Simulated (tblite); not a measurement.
Saddle-point search of C₅H₁₁AlN₂

- system: C₅H₁₁AlN₂ (Al(IMe)H3)
- method: GFN2-xTB saddle search (eigenvector following) and harmonic vibrations, gas phase (tblite 0.8.0)

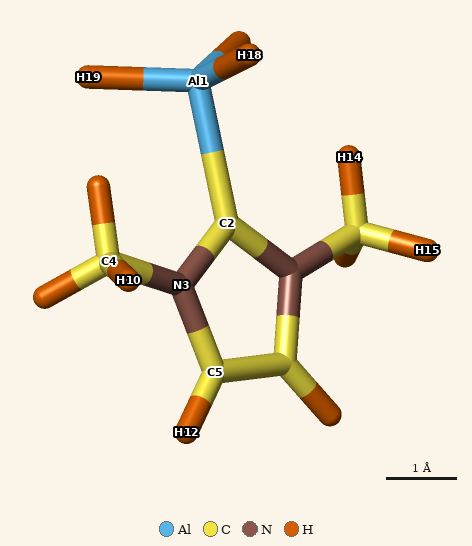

**Figure 1.** The input geometry (stick view, seen at a tilt; atoms are numbered from 1 in the order of the input). Sticks mark near contacts.

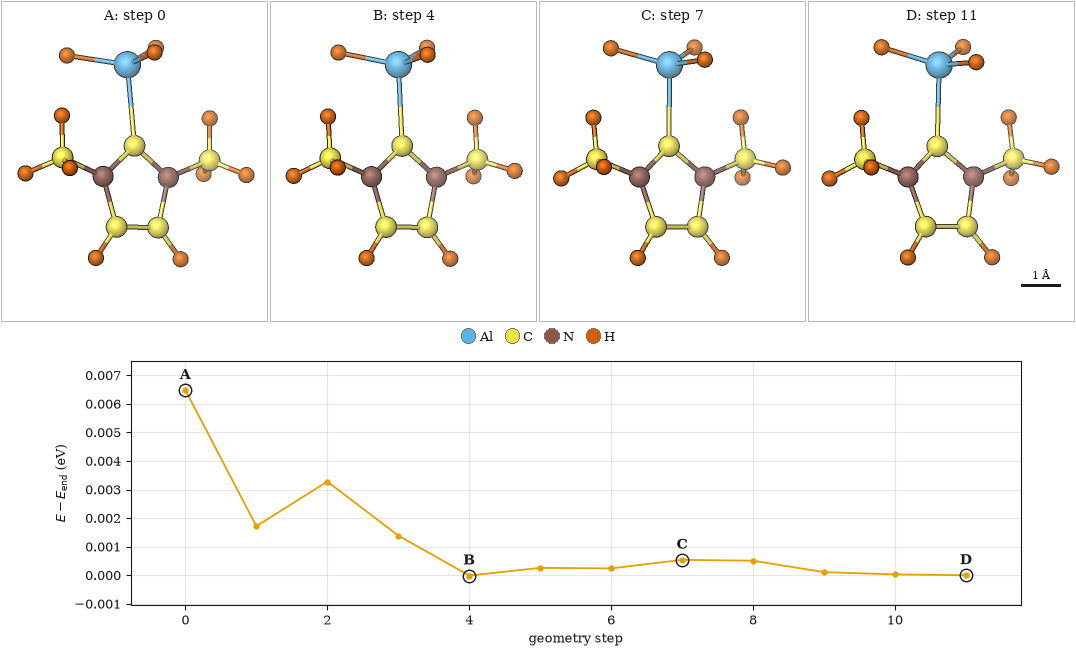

**Figure 2.** Frames of the saddle-point search (ball-and-stick view, seen at a tilt) above the curves, on which the letters mark them (steps are counted from 0).

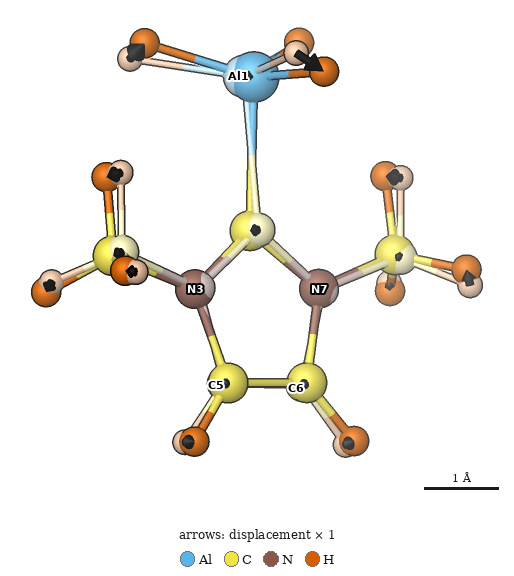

**Figure 3.** Start (faint) and end (solid) with the displacements as black arrows, at true length (ball-and-stick view, seen at a tilt). The two geometries are laid on each other by the best rigid fit. After 11 geometry steps the energy has fallen by 0.006 eV. The largest force component goes from 0.038 to under 0.0001 eV/Å. The largest move after the best rigid fit is that of H18, 0.47 Å. Largest moves by element: H 0.47 Å, C 0.16 Å, Al 0.13 Å, N 0.06 Å. Among the contacts that change: Al1–H19 1.587 → 1.582 Å. Among the angles that change: Al1–C2–N7 131.1° → 126.0°, C2–Al1–H18 98.3° → 95.2°, Al1–C2–N3 123.1° → 126.0°. (Atoms are counted from 1 in the order of the input.)

The input that produced these results follows, with the program's output.

## Input file
```
{"job": {"xc": "GFN2-xTB", "basis": "xTB", "kind": "saddle"}, "charge": 0, "multiplicity": 1}
Al     0.083877     0.081349    -2.330741
C      0.001163    -0.043001    -0.225967
N     -0.341751     0.990242     0.555386
C     -0.642792     2.300855     0.056230
C     -0.312909     0.626792     1.870458
C      0.073543    -0.674443     1.903920
N      0.260746    -1.060252     0.608447
C      0.687412    -2.363973     0.183640
H     -1.648513     2.601496     0.354483
H      0.076175     3.026729     0.439066
H     -0.578287     2.259819    -1.031105
H     -0.574106     1.296454     2.663737
H      0.237556    -1.329598     2.735521
H      0.831194    -2.330228    -0.895743
H      1.622771    -2.634565     0.675483
H     -0.069313    -3.112128     0.426956
H     -0.029217    -1.414350    -2.822530
H      1.488211     0.793978    -2.462074
H     -1.165760     0.984823    -2.705167
```

The first line tells a small driver script what to run in tblite; the rest is the geometry in Å.

Run as:
```bash
OMP_NUM_THREADS=1 python <driver script> task.json out
```

## Log
```
step      E/eV     max force
  0    -632.85366   0.0459
  1    -632.85842   0.0871
  2    -632.85686   0.0252
  3    -632.85875   0.0474
  4    -632.86015   0.0290
  5    -632.85988   0.0433
  6    -632.85990   0.0266
  7    -632.85960   0.0485
  8    -632.85963   0.0598
  9    -632.86003   0.0493
 10    -632.86011   0.0141
 11    -632.86014   0.0000
lowest wavenumbers (cm-1): -96.6 53.4 128.7 129.1 176.2 182.9
```

## Trajectory as extended XYZ (Å, eV, eV/Å), 6 of the 12 frames kept, from step=0 to step=11
```
19
Properties=species:S:1:pos:R:3:forces:R:3 step=0 energy=-632.85366
Al    0.0839    0.0813   -2.3307    0.0080  -0.0080   0.0030
C     0.0012   -0.0430   -0.2260   -0.0020   0.0140  -0.0130
N    -0.3418    0.9902    0.5554   -0.0040   0.0000   0.0260
C    -0.6428    2.3009    0.0562   -0.0040   0.0020  -0.0040
C    -0.3129    0.6268    1.8705    0.0030  -0.0120  -0.0290
C     0.0735   -0.6744    1.9039   -0.0100   0.0110   0.0320
N     0.2607   -1.0603    0.6084    0.0110  -0.0310  -0.0120
C     0.6874   -2.3640    0.1836   -0.0080   0.0180   0.0030
H    -1.6485    2.6015    0.3545    0.0020   0.0070   0.0010
H     0.0762    3.0267    0.4391   -0.0040   0.0000   0.0090
H    -0.5783    2.2598   -1.0311   -0.0120   0.0070   0.0050
H    -0.5741    1.2965    2.6637    0.0380   0.0210   0.0150
H     0.2376   -1.3296    2.7355   -0.0270  -0.0080  -0.0170
H     0.8312   -2.3302   -0.8957   -0.0170  -0.0020  -0.0130
H     1.6228   -2.6346    0.6755    0.0070   0.0060  -0.0150
H    -0.0693   -3.1121    0.4270   -0.0040   0.0020   0.0020
H    -0.0292   -1.4143   -2.8225    0.0300  -0.0150   0.0080
H     1.4882    0.7940   -2.4621   -0.0040   0.0150   0.0040
H    -1.1658    0.9848   -2.7052   -0.0040  -0.0280  -0.0060
19
Properties=species:S:1:pos:R:3:forces:R:3 step=2 energy=-632.85686
Al    0.0961    0.0704   -2.3294    0.0070  -0.0060   0.0010
C    -0.0122   -0.0400   -0.2261   -0.0020   0.0080  -0.0050
N    -0.3445    0.9944    0.5587   -0.0010  -0.0010   0.0140
C    -0.6542    2.3043    0.0625    0.0040  -0.0080   0.0050
C    -0.3033    0.6307    1.8732    0.0020  -0.0050  -0.0130
C     0.0774   -0.6723    1.9030   -0.0050   0.0060   0.0160
N     0.2519   -1.0582    0.6056    0.0050  -0.0150  -0.0050
C     0.6782   -2.3598    0.1752   -0.0090   0.0140   0.0040
H    -1.6629    2.5963    0.3575   -0.0170   0.0070   0.0080
H     0.0564    3.0346    0.4510    0.0100   0.0080   0.0100
H    -0.5861    2.2677   -1.0241   -0.0070   0.0020  -0.0180
H    -0.5455    1.3039    2.6699    0.0220   0.0100   0.0060
H     0.2406   -1.3308    2.7319   -0.0130  -0.0040  -0.0080
H     0.7930   -2.3287   -0.9077   -0.0150  -0.0020  -0.0180
H     1.6293   -2.6194    0.6416    0.0130   0.0010  -0.0070
H    -0.0643   -3.1136    0.4417   -0.0110  -0.0050   0.0080
H    -0.0149   -1.4282   -2.8168    0.0240  -0.0070   0.0030
H     1.5078    0.7711   -2.4434   -0.0020   0.0150   0.0030
H    -1.1427    0.9774   -2.7247   -0.0060  -0.0180  -0.0040
19
Properties=species:S:1:pos:R:3:forces:R:3 step=4 energy=-632.86015
Al    0.1314    0.0574   -2.3275    0.0010   0.0050   0.0020
C    -0.0396   -0.0368   -0.2272   -0.0010   0.0010   0.0010
N    -0.3564    0.9989    0.5629   -0.0010  -0.0020   0.0020
C    -0.6834    2.3074    0.0734   -0.0060   0.0020  -0.0090
C    -0.2904    0.6363    1.8769    0.0010   0.0010  -0.0070
C     0.0877   -0.6674    1.9010    0.0000   0.0010  -0.0010
N     0.2385   -1.0544    0.6008    0.0010  -0.0050   0.0010
C     0.6588   -2.3551    0.1629    0.0020  -0.0150  -0.0040
H    -1.6756    2.6063    0.4169    0.0120  -0.0010  -0.0040
H     0.0493    3.0365    0.4230   -0.0050  -0.0020  -0.0040
H    -0.6680    2.2651   -1.0162   -0.0020  -0.0020   0.0160
H    -0.5103    1.3125    2.6778    0.0080   0.0010  -0.0030
H     0.2594   -1.3278    2.7265   -0.0010   0.0000  -0.0020
H     0.7051   -2.3370   -0.9269   -0.0100  -0.0050   0.0250
H     1.6439   -2.5916    0.5700   -0.0240   0.0030  -0.0160
H    -0.0528   -3.1168    0.4884    0.0160   0.0140  -0.0030
H     0.0197   -1.4418   -2.8183    0.0150   0.0010  -0.0020
H     1.5613    0.7283   -2.3945   -0.0080   0.0110   0.0060
H    -1.0787    0.9801   -2.7698    0.0010  -0.0090   0.0020
19
Properties=species:S:1:pos:R:3:forces:R:3 step=7 energy=-632.85960
Al    0.1852    0.0413   -2.3175    0.0060   0.0260  -0.0050
C    -0.1096   -0.0402   -0.2309    0.0080  -0.0050   0.0270
N    -0.3907    1.0010    0.5665    0.0000   0.0000   0.0160
C    -0.7658    2.3004    0.0859   -0.0020  -0.0020   0.0050
C    -0.2474    0.6521    1.8788   -0.0020   0.0080  -0.0230
C     0.1433   -0.6478    1.8946    0.0020  -0.0040  -0.0210
N     0.2249   -1.0464    0.5911   -0.0040   0.0090   0.0060
C     0.6283   -2.3487    0.1429    0.0010  -0.0010   0.0000
H    -1.7466    2.5829    0.4735    0.0120  -0.0040  -0.0050
H    -0.0320    3.0458    0.3973   -0.0090  -0.0070  -0.0030
H    -0.7981    2.2525   -1.0029    0.0010  -0.0020   0.0060
H    -0.4247    1.3359    2.6842    0.0030  -0.0050  -0.0120
H     0.3675   -1.2984    2.7159   -0.0030   0.0100  -0.0170
H     0.6033   -2.3447   -0.9471   -0.0020   0.0000   0.0060
H     1.6404   -2.5701    0.4850   -0.0040  -0.0010  -0.0020
H    -0.0514   -3.1122    0.5254    0.0010  -0.0010   0.0010
H    -0.0286   -1.4404   -2.8326    0.0070   0.0150   0.0010
H     1.6861    0.5540   -2.2542   -0.0470  -0.0120   0.0020
H    -0.8841    1.0832   -2.8561    0.0320  -0.0270   0.0190
19
Properties=species:S:1:pos:R:3:forces:R:3 step=9 energy=-632.86003
Al    0.2136    0.0289   -2.3072   -0.0020   0.0110   0.0060
C    -0.1465   -0.0413   -0.2327    0.0050  -0.0030   0.0490
N    -0.4049    1.0044    0.5672    0.0010   0.0000   0.0240
C    -0.8166    2.2950    0.0926    0.0030  -0.0010   0.0150
C    -0.2127    0.6658    1.8766   -0.0060   0.0130  -0.0340
C     0.1852   -0.6319    1.8875    0.0020  -0.0120  -0.0320
N     0.2221   -1.0395    0.5845   -0.0030   0.0100   0.0170
C     0.6072   -2.3452    0.1300   -0.0040   0.0220   0.0140
H    -1.8053    2.5480    0.4809    0.0110  -0.0030  -0.0030
H    -0.1048    3.0597    0.4074   -0.0070  -0.0100  -0.0030
H    -0.8480    2.2508   -0.9962    0.0010   0.0000  -0.0020
H    -0.3624    1.3555    2.6829    0.0000  -0.0110  -0.0220
H     0.4437   -1.2747    2.7052   -0.0060   0.0130  -0.0250
H     0.5668   -2.3403   -0.9585   -0.0010   0.0040  -0.0290
H     1.6206   -2.5765    0.4574    0.0300  -0.0040   0.0100
H    -0.0740   -3.1024    0.5205   -0.0180  -0.0180   0.0130
H    -0.0578   -1.4321   -2.8451   -0.0020  -0.0120  -0.0040
H     1.7367    0.4435   -2.1732   -0.0050  -0.0040   0.0020
H    -0.7628    1.1323   -2.8799    0.0020   0.0060   0.0010
19
Properties=species:S:1:pos:R:3:forces:R:3 step=11 energy=-632.86014
Al    0.2038    0.0376   -2.3085    0.0000   0.0000   0.0000
C    -0.1388   -0.0444   -0.2321    0.0000   0.0000   0.0000
N    -0.4008    1.0015    0.5656    0.0000   0.0000   0.0000
C    -0.7988    2.2949    0.0881    0.0000   0.0000   0.0000
C    -0.2215    0.6616    1.8750    0.0000   0.0000   0.0000
C     0.1726   -0.6373    1.8885    0.0000   0.0000   0.0000
N     0.2199   -1.0443    0.5868    0.0000   0.0000   0.0000
C     0.6104   -2.3495    0.1361    0.0000   0.0000   0.0000
H    -1.7846    2.5589    0.4752    0.0000   0.0000   0.0000
H    -0.0792    3.0523    0.4019    0.0000   0.0000   0.0000
H    -0.8296    2.2489   -1.0007    0.0000   0.0000   0.0000
H    -0.3773    1.3509    2.6798    0.0000   0.0000   0.0000
H     0.4214   -1.2815    2.7070    0.0000   0.0000   0.0000
H     0.5652   -2.3491   -0.9531    0.0000   0.0000   0.0000
H     1.6279   -2.5731    0.4597    0.0000   0.0000   0.0000
H    -0.0645   -3.1094    0.5342    0.0000   0.0000   0.0000
H    -0.0347   -1.4309   -2.8452    0.0000   0.0000   0.0000
H     1.7146    0.4961   -2.1865    0.0000   0.0000   0.0000
H    -0.8059    1.1167   -2.8717    0.0000   0.0000   0.0000
```

## Key numbers

```tsv
quantity	value
outcome	converged
total energy	−632.8601 eV
point group	Cs
hardware	1 CPU thread, shared host
wall time	7.9 s
peak memory	0.19 GiB
```

Hardware: one thread of Arm Neoverse N1. The machine was shared with other jobs.
